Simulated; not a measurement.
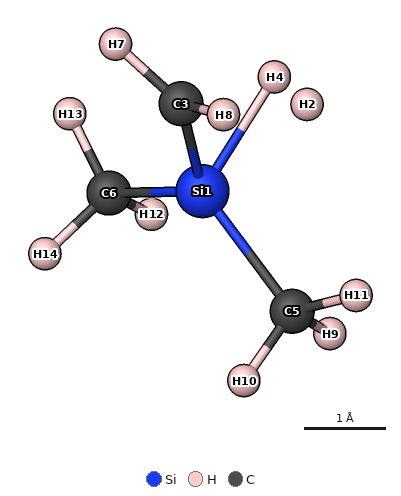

Fig. 1: The starting structure (ball-and-stick view, seen at a tilt; atoms are numbered from 1 in the order of the input). Bond lengths as drawn: C–H 1.10 to 1.11 Å, C–Si 1.76 to 1.87 Å and H–Si 1.68 Å.

## Run report: C3H10Si, molecular dynamics (part 1 of 4)

- system: C3H10Si
- method: RKS PBE-D4/def2-SVP

It belongs to a series of runs on one base structure; here: dynamics from the highest image of the converged band. Figures and captions count atoms from 1; the log counts them from 0 in places.

Input file:
```yaml
crystal:
  periodic: [false, false, false]
  atoms:
    - { symbol: Si, position_ang: [0.095187, 0.071653, -0.080519] }
    - { symbol: H, position_ang: [0.108433, -1.813921, -0.159349] }
    - { symbol: C, position_ang: [1.4364, 0.29363, -1.200867] }
    - { symbol: H, position_ang: [0.804436, -1.306836, -0.724991] }
    - { symbol: C, position_ang: [0.362154, 0.15481, 1.770522] }
    - { symbol: C, position_ang: [-1.681285, 0.245596, -0.645082] }
    - { symbol: H, position_ang: [1.266475, 0.47338, -2.274721] }
    - { symbol: H, position_ang: [2.470021, 0.427371, -0.843087] }
    - { symbol: H, position_ang: [-0.368647, -0.468194, 2.323949] }
    - { symbol: H, position_ang: [0.253949, 1.209282, 2.10443] }
    - { symbol: H, position_ang: [1.388601, -0.176823, 2.024034] }
    - { symbol: H, position_ang: [-2.360594, -0.415009, -0.069789] }
    - { symbol: H, position_ang: [-1.769402, 0.006354, -1.723353] }
    - { symbol: H, position_ang: [-2.00593, 1.298511, -0.501478] }
basis:
  gaussian: { orbitals: def2-SVP }
hamiltonian:
  xc: pbe
  dispersion: d4
md:
  timestep: 0.5
  n_steps: 200
  ensemble: nve
  temperature: 100.0
  initial_velocities: maxwell_boltzmann
  seed: 4015
```

Hardware: 2 threads of Intel Xeon (Sapphire Rapids), 16 GiB of memory available, shared host.

Command:
```bash
dft run input.yaml --threads 2 --pin off --max-ram 3072MiB --backend cpu --events-out ev --progress --plain --runs-dir out
```

What the program printed:
```
Engine: dft, x86_64-unknown-linux-gnu
Functional definition: PBE
  parameter kappa = 0.804
  parameter beta = 0.06672455060314922
  exchange = pbe_x(kappa = kappa, mu = beta*pi^2/3)
  correlation = pbe_c(beta = beta)
1250 factors; their error is unknown
mean field evaluation 1: about -11115.3751 eV, gradient 8.8e1 eV
mean field evaluation 2: about -11077.0492 eV, gradient 1.3e2 eV
mean field evaluation 4: about -11134.5225 eV, gradient 1.6e1 eV
mean field evaluation 8: about -11135.2129 eV, gradient 2.1e-1 eV
mean field evaluation 16: about -11135.1505 eV, gradient 2.3e-4 eV
mean field -11135.15049426 eV, -409.2092329878 hartree, gradient 7.0e-5 eV, S^2 0.000000; 0 other end points of the search recorded, 0 dependent functions left out
the calculation of the forces begins
reference -11135.15053297 eV, -409.2092344105 hartree; 21, 21 occupied and 89, 89 virtual orbitals, 1250 factors
md step     0: t =     0.00 fs  T =   100.0 K  F+E_penalty+E_count = -11135.43108479 eV  E_kin = 0.155112 eV  conserved = -11135.27597279 eV  (27 SCF iters)
these checks for a lower state are left out or cut short: starts, cluster_reference, orbital_swaps, neighbouring_geometries, increment
1250 factors; their error is unknown
mean field -11135.14818050 eV, -409.2091479587 hartree, gradient 1.1e-5 eV, S^2 0.000000; 0 other end points of the search recorded, 0 dependent functions left out
the calculation of the forces begins
reference -11135.14821920 eV, -409.2091493812 hartree; 21, 21 occupied and 89, 89 virtual orbitals, 1250 factors
md step     1: t =     0.50 fs  T =    98.5 K  F+E_penalty+E_count = -11135.42867691 eV  E_kin = 0.152750 eV  conserved = -11135.27592647 eV  (31 SCF iters)
[... from here on the SCF iterations and repeated set-up lines of each step are left out, up to the last step ...]
md step     2: t =     1.00 fs  T =    94.4 K  F+E_penalty+E_count = -11135.42224611 eV  E_kin = 0.146439 eV  conserved = -11135.27580756 eV  (29 SCF iters)
md step     3: t =     1.50 fs  T =    89.0 K  F+E_penalty+E_count = -11135.41364698 eV  E_kin = 0.137994 eV  conserved = -11135.27565326 eV  (29 SCF iters)
md step     4: t =     2.00 fs  T =    83.7 K  F+E_penalty+E_count = -11135.40530111 eV  E_kin = 0.129791 eV  conserved = -11135.27550972 eV  (30 SCF iters)
md step     5: t =     2.50 fs  T =    80.0 K  F+E_penalty+E_count = -11135.39947544 eV  E_kin = 0.124058 eV  conserved = -11135.27541761 eV  (29 SCF iters)
md step     6: t =     3.00 fs  T =    78.8 K  F+E_penalty+E_count = -11135.39764552 eV  E_kin = 0.122246 eV  conserved = -11135.27539907 eV  (30 SCF iters)
md step     7: t =     3.50 fs  T =    80.4 K  F+E_penalty+E_count = -11135.40014655 eV  E_kin = 0.124695 eV  conserved = -11135.27545115 eV  (29 SCF iters)
md step     8: t =     4.00 fs  T =    84.2 K  F+E_penalty+E_count = -11135.40621435 eV  E_kin = 0.130666 eV  conserved = -11135.27554828 eV  (29 SCF iters)
md step     9: t =     4.50 fs  T =    89.4 K  F+E_penalty+E_count = -11135.41437990 eV  E_kin = 0.138728 eV  conserved = -11135.27565199 eV  (28 SCF iters)
md step    10: t =     5.00 fs  T =    95.0 K  F+E_penalty+E_count = -11135.42306725 eV  E_kin = 0.147343 eV  conserved = -11135.27572419 eV  (29 SCF iters)
md step    11: t =     5.50 fs  T =   100.2 K  F+E_penalty+E_count = -11135.43119695 eV  E_kin = 0.155460 eV  conserved = -11135.27573698 eV  (29 SCF iters)
md step    12: t =     6.00 fs  T =   105.1 K  F+E_penalty+E_count = -11135.43862663 eV  E_kin = 0.162947 eV  conserved = -11135.27567997 eV  (30 SCF iters)
md step    13: t =     6.50 fs  T =   110.1 K  F+E_penalty+E_count = -11135.44631326 eV  E_kin = 0.170750 eV  conserved = -11135.27556348 eV  (30 SCF iters)
md step    14: t =     7.00 fs  T =   116.5 K  F+E_penalty+E_count = -11135.45614512 eV  E_kin = 0.180727 eV  conserved = -11135.27541798 eV  (29 SCF iters)
md step    15: t =     7.50 fs  T =   125.8 K  F+E_penalty+E_count = -11135.47045980 eV  E_kin = 0.195172 eV  conserved = -11135.27528787 eV  (29 SCF iters)
md step    16: t =     8.00 fs  T =   139.3 K  F+E_penalty+E_count = -11135.49135369 eV  E_kin = 0.216135 eV  conserved = -11135.27521855 eV  (29 SCF iters)
md step    17: t =     8.50 fs  T =   157.8 K  F+E_penalty+E_count = -11135.51998395 eV  E_kin = 0.244743 eV  conserved = -11135.27524054 eV  (29 SCF iters)
md step    18: t =     9.00 fs  T =   181.0 K  F+E_penalty+E_count = -11135.55611052 eV  E_kin = 0.280755 eV  conserved = -11135.27535557 eV  (30 SCF iters)
md step    19: t =     9.50 fs  T =   207.9 K  F+E_penalty+E_count = -11135.59807796 eV  E_kin = 0.322545 eV  conserved = -11135.27553299 eV  (29 SCF iters)
md step    20: t =    10.00 fs  T =   237.0 K  F+E_penalty+E_count = -11135.64328063 eV  E_kin = 0.367561 eV  conserved = -11135.27571994 eV  (29 SCF iters)
md step    21: t =    10.50 fs  T =   266.3 K  F+E_penalty+E_count = -11135.68895371 eV  E_kin = 0.413090 eV  conserved = -11135.27586349 eV  (29 SCF iters)
md step    22: t =    11.00 fs  T =   294.6 K  F+E_penalty+E_count = -11135.73296993 eV  E_kin = 0.457027 eV  conserved = -11135.27594305 eV  (29 SCF iters, 3 dispersion substeps)
md step    23: t =    11.50 fs  T =   321.3 K  F+E_penalty+E_count = -11135.77431426 eV  E_kin = 0.498357 eV  conserved = -11135.27595692 eV  (29 SCF iters, 3 dispersion substeps)
md step    24: t =    12.00 fs  T =   346.3 K  F+E_penalty+E_count = -11135.81305174 eV  E_kin = 0.537129 eV  conserved = -11135.27592266 eV  (29 SCF iters, 3 dispersion substeps)
md step    25: t =    12.50 fs  T =   370.1 K  F+E_penalty+E_count = -11135.84997585 eV  E_kin = 0.574111 eV  conserved = -11135.27586464 eV  (30 SCF iters, 3 dispersion substeps)
md step    26: t =    13.00 fs  T =   393.5 K  F+E_penalty+E_count = -11135.88620856 eV  E_kin = 0.610406 eV  conserved = -11135.27580253 eV  (29 SCF iters, 3 dispersion substeps)
md step    27: t =    13.50 fs  T =   417.2 K  F+E_penalty+E_count = -11135.92290253 eV  E_kin = 0.647152 eV  conserved = -11135.27575077 eV  (30 SCF iters, 3 dispersion substeps)
md step    28: t =    14.00 fs  T =   441.8 K  F+E_penalty+E_count = -11135.96100376 eV  E_kin = 0.685278 eV  conserved = -11135.27572569 eV  (30 SCF iters, 3 dispersion substeps)
md step    29: t =    14.50 fs  T =   467.5 K  F+E_penalty+E_count = -11136.00097184 eV  E_kin = 0.725223 eV  conserved = -11135.27574927 eV  (29 SCF iters, 3 dispersion substeps)
md step    30: t =    15.00 fs  T =   494.2 K  F+E_penalty+E_count = -11136.04242634 eV  E_kin = 0.766585 eV  conserved = -11135.27584096 eV  (29 SCF iters, 3 dispersion substeps)
md step    31: t =    15.50 fs  T =   520.8 K  F+E_penalty+E_count = -11136.08388156 eV  E_kin = 0.807888 eV  conserved = -11135.27599321 eV  (29 SCF iters, 3 dispersion substeps)
md step    32: t =    16.00 fs  T =   545.9 K  F+E_penalty+E_count = -11136.12291139 eV  E_kin = 0.846754 eV  conserved = -11135.27615744 eV  (29 SCF iters, 3 dispersion substeps)
md step    33: t =    16.50 fs  T =   567.8 K  F+E_penalty+E_count = -11136.15692480 eV  E_kin = 0.880663 eV  conserved = -11135.27626164 eV  (30 SCF iters, 3 dispersion substeps)
md step    34: t =    17.00 fs  T =   585.4 K  F+E_penalty+E_count = -11136.18427785 eV  E_kin = 0.908027 eV  conserved = -11135.27625060 eV  (30 SCF iters, 3 dispersion substeps)
md step    35: t =    17.50 fs  T =   598.9 K  F+E_penalty+E_count = -11136.20511643 eV  E_kin = 0.928999 eV  conserved = -11135.27611790 eV  (30 SCF iters, 3 dispersion substeps)
md step    36: t =    18.00 fs  T =   609.6 K  F+E_penalty+E_count = -11136.22146463 eV  E_kin = 0.945556 eV  conserved = -11135.27590896 eV  (30 SCF iters, 3 dispersion substeps)
md step    37: t =    18.50 fs  T =   619.4 K  F+E_penalty+E_count = -11136.23651020 eV  E_kin = 0.960812 eV  conserved = -11135.27569840 eV  (31 SCF iters, 3 dispersion substeps)
md step    38: t =    19.00 fs  T =   630.4 K  F+E_penalty+E_count = -11136.25344219 eV  E_kin = 0.977882 eV  conserved = -11135.27556011 eV  (30 SCF iters, 3 dispersion substeps)
md step    39: t =    19.50 fs  T =   643.9 K  F+E_penalty+E_count = -11136.27432560 eV  E_kin = 0.998784 eV  conserved = -11135.27554182 eV  (29 SCF iters, 3 dispersion substeps)
md step    40: t =    20.00 fs  T =   660.0 K  F+E_penalty+E_count = -11136.29938624 eV  E_kin = 1.023736 eV  conserved = -11135.27565037 eV  (30 SCF iters, 3 dispersion substeps)
md step    41: t =    20.50 fs  T =   677.6 K  F+E_penalty+E_count = -11136.32689857 eV  E_kin = 1.051050 eV  conserved = -11135.27584863 eV  (30 SCF iters, 3 dispersion substeps)
md step    42: t =    21.00 fs  T =   694.8 K  F+E_penalty+E_count = -11136.35374108 eV  E_kin = 1.077680 eV  conserved = -11135.27606154 eV  (29 SCF iters, 3 dispersion substeps)
md step    43: t =    21.50 fs  T =   709.4 K  F+E_penalty+E_count = -11136.37654572 eV  E_kin = 1.100346 eV  conserved = -11135.27619950 eV  (30 SCF iters, 3 dispersion substeps)
md step    44: t =    22.00 fs  T =   720.1 K  F+E_penalty+E_count = -11136.39309563 eV  E_kin = 1.116900 eV  conserved = -11135.27619586 eV  (30 SCF iters, 3 dispersion substeps)
md step    45: t =    22.50 fs  T =   726.8 K  F+E_penalty+E_count = -11136.40335664 eV  E_kin = 1.127308 eV  conserved = -11135.27604822 eV  (29 SCF iters, 3 dispersion substeps)
md step    46: t =    23.00 fs  T =   730.9 K  F+E_penalty+E_count = -11136.40950595 eV  E_kin = 1.133673 eV  conserved = -11135.27583254 eV  (29 SCF iters, 3 dispersion substeps)
md step    47: t =    23.50 fs  T =   734.4 K  F+E_penalty+E_count = -11136.41476913 eV  E_kin = 1.139105 eV  conserved = -11135.27566451 eV  (30 SCF iters, 3 dispersion substeps)
md step    48: t =    24.00 fs  T =   738.9 K  F+E_penalty+E_count = -11136.42167315 eV  E_kin = 1.146049 eV  conserved = -11135.27562453 eV  (29 SCF iters, 3 dispersion substeps)
md step    49: t =    24.50 fs  T =   744.7 K  F+E_penalty+E_count = -11136.43084596 eV  E_kin = 1.155142 eV  conserved = -11135.27570368 eV  (29 SCF iters, 3 dispersion substeps)
md step    50: t =    25.00 fs  T =   751.3 K  F+E_penalty+E_count = -11136.44111464 eV  E_kin = 1.165286 eV  conserved = -11135.27582877 eV  (29 SCF iters, 3 dispersion substeps)
md step    51: t =    25.50 fs  T =   757.3 K  F+E_penalty+E_count = -11136.45058514 eV  E_kin = 1.174660 eV  conserved = -11135.27592560 eV  (29 SCF iters, 3 dispersion substeps)
md step    52: t =    26.00 fs  T =   761.9 K  F+E_penalty+E_count = -11136.45777059 eV  E_kin = 1.181808 eV  conserved = -11135.27596252 eV  (29 SCF iters, 3 dispersion substeps)
md step    53: t =    26.50 fs  T =   764.7 K  F+E_penalty+E_count = -11136.46209797 eV  E_kin = 1.186149 eV  conserved = -11135.27594910 eV  (30 SCF iters, 3 dispersion substeps)
md step    54: t =    27.00 fs  T =   765.8 K  F+E_penalty+E_count = -11136.46377881 eV  E_kin = 1.187866 eV  conserved = -11135.27591240 eV  (30 SCF iters, 3 dispersion substeps)
md step    55: t =    27.50 fs  T =   765.6 K  F+E_penalty+E_count = -11136.46340125 eV  E_kin = 1.187525 eV  conserved = -11135.27587623 eV  (29 SCF iters, 3 dispersion substeps)
md step    56: t =    28.00 fs  T =   764.4 K  F+E_penalty+E_count = -11136.46156478 eV  E_kin = 1.185712 eV  conserved = -11135.27585312 eV  (30 SCF iters, 3 dispersion substeps)
md step    57: t =    28.50 fs  T =   762.6 K  F+E_penalty+E_count = -11136.45868031 eV  E_kin = 1.182838 eV  conserved = -11135.27584249 eV  (30 SCF iters, 3 dispersion substeps)
md step    58: t =    29.00 fs  T =   760.2 K  F+E_penalty+E_count = -11136.45496476 eV  E_kin = 1.179135 eV  conserved = -11135.27582982 eV  (29 SCF iters, 3 dispersion substeps)
md step    59: t =    29.50 fs  T =   757.4 K  F+E_penalty+E_count = -11136.45065475 eV  E_kin = 1.174863 eV  conserved = -11135.27579189 eV  (29 SCF iters, 3 dispersion substeps)
md step    60: t =    30.00 fs  T =   754.7 K  F+E_penalty+E_count = -11136.44635994 eV  E_kin = 1.170645 eV  conserved = -11135.27571466 eV  (30 SCF iters, 3 dispersion substeps)
md step    61: t =    30.50 fs  T =   752.8 K  F+E_penalty+E_count = -11136.44326093 eV  E_kin = 1.167642 eV  conserved = -11135.27561925 eV  (29 SCF iters, 3 dispersion substeps)
md step    62: t =    31.00 fs  T =   752.5 K  F+E_penalty+E_count = -11136.44276271 eV  E_kin = 1.167195 eV  conserved = -11135.27556815 eV  (30 SCF iters, 3 dispersion substeps)
md step    63: t =    31.50 fs  T =   754.2 K  F+E_penalty+E_count = -11136.44554069 eV  E_kin = 1.169913 eV  conserved = -11135.27562742 eV  (29 SCF iters, 3 dispersion substeps)
md step    64: t =    32.00 fs  T =   757.4 K  F+E_penalty+E_count = -11136.45058475 eV  E_kin = 1.174786 eV  conserved = -11135.27579909 eV  (29 SCF iters, 3 dispersion substeps)
md step    65: t =    32.50 fs  T =   760.2 K  F+E_penalty+E_count = -11136.45520342 eV  E_kin = 1.179204 eV  conserved = -11135.27599924 eV  (30 SCF iters, 3 dispersion substeps)
md step    66: t =    33.00 fs  T =   760.9 K  F+E_penalty+E_count = -11136.45629774 eV  E_kin = 1.180185 eV  conserved = -11135.27611265 eV  (30 SCF iters, 3 dispersion substeps)
md step    67: t =    33.50 fs  T =   758.2 K  F+E_penalty+E_count = -11136.45209221 eV  E_kin = 1.176015 eV  conserved = -11135.27607694 eV  (30 SCF iters, 3 dispersion substeps)
md step    68: t =    34.00 fs  T =   752.5 K  F+E_penalty+E_count = -11136.44310549 eV  E_kin = 1.167191 eV  conserved = -11135.27591463 eV  (30 SCF iters, 3 dispersion substeps)
md step    69: t =    34.50 fs  T =   745.3 K  F+E_penalty+E_count = -11136.43182852 eV  E_kin = 1.156120 eV  conserved = -11135.27570821 eV  (30 SCF iters, 3 dispersion substeps)
md step    70: t =    35.00 fs  T =   738.8 K  F+E_penalty+E_count = -11136.42146678 eV  E_kin = 1.145917 eV  conserved = -11135.27554960 eV  (29 SCF iters, 3 dispersion substeps)
md step    71: t =    35.50 fs  T =   734.3 K  F+E_penalty+E_count = -11136.41450762 eV  E_kin = 1.139006 eV  conserved = -11135.27550156 eV  (30 SCF iters, 3 dispersion substeps)
md step    72: t =    36.00 fs  T =   732.5 K  F+E_penalty+E_count = -11136.41172931 eV  E_kin = 1.136150 eV  conserved = -11135.27557945 eV  (30 SCF iters, 3 dispersion substeps)
md step    73: t =    36.50 fs  T =   732.5 K  F+E_penalty+E_count = -11136.41195039 eV  E_kin = 1.136202 eV  conserved = -11135.27574873 eV  (29 SCF iters, 3 dispersion substeps)
md step    74: t =    37.00 fs  T =   732.8 K  F+E_penalty+E_count = -11136.41256729 eV  E_kin = 1.136633 eV  conserved = -11135.27593437 eV  (30 SCF iters, 3 dispersion substeps)
md step    75: t =    37.50 fs  T =   731.5 K  F+E_penalty+E_count = -11136.41072708 eV  E_kin = 1.134679 eV  conserved = -11135.27604781 eV  (30 SCF iters, 3 dispersion substeps)
md step    76: t =    38.00 fs  T =   727.7 K  F+E_penalty+E_count = -11136.40470485 eV  E_kin = 1.128675 eV  conserved = -11135.27602956 eV  (31 SCF iters, 3 dispersion substeps)
md step    77: t =    38.50 fs  T =   721.4 K  F+E_penalty+E_count = -11136.39479903 eV  E_kin = 1.118907 eV  conserved = -11135.27589215 eV  (31 SCF iters, 3 dispersion substeps)
md step    78: t =    39.00 fs  T =   713.9 K  F+E_penalty+E_count = -11136.38311290 eV  E_kin = 1.107390 eV  conserved = -11135.27572318 eV  (31 SCF iters, 3 dispersion substeps)
md step    79: t =    39.50 fs  T =   707.0 K  F+E_penalty+E_count = -11136.37223348 eV  E_kin = 1.096611 eV  conserved = -11135.27562219 eV  (30 SCF iters, 3 dispersion substeps)
md step    80: t =    40.00 fs  T =   701.5 K  F+E_penalty+E_count = -11136.36373936 eV  E_kin = 1.088116 eV  conserved = -11135.27562317 eV  (31 SCF iters, 3 dispersion substeps)
md step    81: t =    40.50 fs  T =   697.6 K  F+E_penalty+E_count = -11136.35767449 eV  E_kin = 1.081996 eV  conserved = -11135.27567887 eV  (31 SCF iters, 3 dispersion substeps)
md step    82: t =    41.00 fs  T =   694.7 K  F+E_penalty+E_count = -11136.35322500 eV  E_kin = 1.077507 eV  conserved = -11135.27571841 eV  (31 SCF iters, 3 dispersion substeps)
md step    83: t =    41.50 fs  T =   692.4 K  F+E_penalty+E_count = -11136.34977131 eV  E_kin = 1.074061 eV  conserved = -11135.27571056 eV  (31 SCF iters, 3 dispersion substeps)
md step    84: t =    42.00 fs  T =   690.9 K  F+E_penalty+E_count = -11136.34739257 eV  E_kin = 1.071720 eV  conserved = -11135.27567268 eV  (30 SCF iters, 3 dispersion substeps)
md step    85: t =    42.50 fs  T =   690.5 K  F+E_penalty+E_count = -11136.34663475 eV  E_kin = 1.070992 eV  conserved = -11135.27564247 eV  (31 SCF iters, 3 dispersion substeps)
md step    86: t =    43.00 fs  T =   691.3 K  F+E_penalty+E_count = -11136.34794028 eV  E_kin = 1.072292 eV  conserved = -11135.27564874 eV  (31 SCF iters, 3 dispersion substeps)
md step    87: t =    43.50 fs  T =   693.4 K  F+E_penalty+E_count = -11136.35119077 eV  E_kin = 1.075491 eV  conserved = -11135.27569969 eV  (31 SCF iters, 3 dispersion substeps)
md step    88: t =    44.00 fs  T =   696.1 K  F+E_penalty+E_count = -11136.35557270 eV  E_kin = 1.079791 eV  conserved = -11135.27578148 eV  (31 SCF iters, 3 dispersion substeps)
md step    89: t =    44.50 fs  T =   698.8 K  F+E_penalty+E_count = -11136.35979630 eV  E_kin = 1.083935 eV  conserved = -11135.27586102 eV  (31 SCF iters, 3 dispersion substeps)
md step    90: t =    45.00 fs  T =   700.6 K  F+E_penalty+E_count = -11136.36262640 eV  E_kin = 1.086733 eV  conserved = -11135.27589317 eV  (31 SCF iters, 3 dispersion substeps)
md step    91: t =    45.50 fs  T =   701.3 K  F+E_penalty+E_count = -11136.36358850 eV  E_kin = 1.087746 eV  conserved = -11135.27584263 eV  (30 SCF iters, 3 dispersion substeps)
md step    92: t =    46.00 fs  T =   701.3 K  F+E_penalty+E_count = -11136.36349322 eV  E_kin = 1.087776 eV  conserved = -11135.27571764 eV  (31 SCF iters, 3 dispersion substeps)
md step    93: t =    46.50 fs  T =   701.9 K  F+E_penalty+E_count = -11136.36427171 eV  E_kin = 1.088684 eV  conserved = -11135.27558777 eV  (30 SCF iters, 3 dispersion substeps)
md step    94: t =    47.00 fs  T =   704.2 K  F+E_penalty+E_count = -11136.36788716 eV  E_kin = 1.092335 eV  conserved = -11135.27555263 eV  (30 SCF iters, 3 dispersion substeps)
md step    95: t =    47.50 fs  T =   708.6 K  F+E_penalty+E_count = -11136.37484645 eV  E_kin = 1.099185 eV  conserved = -11135.27566186 eV  (30 SCF iters, 3 dispersion substeps)
md step    96: t =    48.00 fs  T =   714.1 K  F+E_penalty+E_count = -11136.38347535 eV  E_kin = 1.107611 eV  conserved = -11135.27586450 eV  (30 SCF iters, 3 dispersion substeps)
md step    97: t =    48.50 fs  T =   718.6 K  F+E_penalty+E_count = -11136.39068848 eV  E_kin = 1.114644 eV  conserved = -11135.27604443 eV  (31 SCF iters, 3 dispersion substeps)
md step    98: t =    49.00 fs  T =   720.5 K  F+E_penalty+E_count = -11136.39373381 eV  E_kin = 1.117626 eV  conserved = -11135.27610732 eV  (31 SCF iters, 3 dispersion substeps)
md step    99: t =    49.50 fs  T =   719.2 K  F+E_penalty+E_count = -11136.39163691 eV  E_kin = 1.115601 eV  conserved = -11135.27603570 eV  (29 SCF iters, 3 dispersion substeps)
md step   100: t =    50.00 fs  T =   715.4 K  F+E_penalty+E_count = -11136.38550741 eV  E_kin = 1.109628 eV  conserved = -11135.27587906 eV  (30 SCF iters, 3 dispersion substeps)
```

Cost: the PBE-D4/def2-SVP dynamics run behind this (14 atoms in its input) took 4.3 min (wall time) on 2 threads of Intel Xeon Platinum 8488C (Sapphire Rapids). The machine was shared, so the time is rough. The program was a development build.
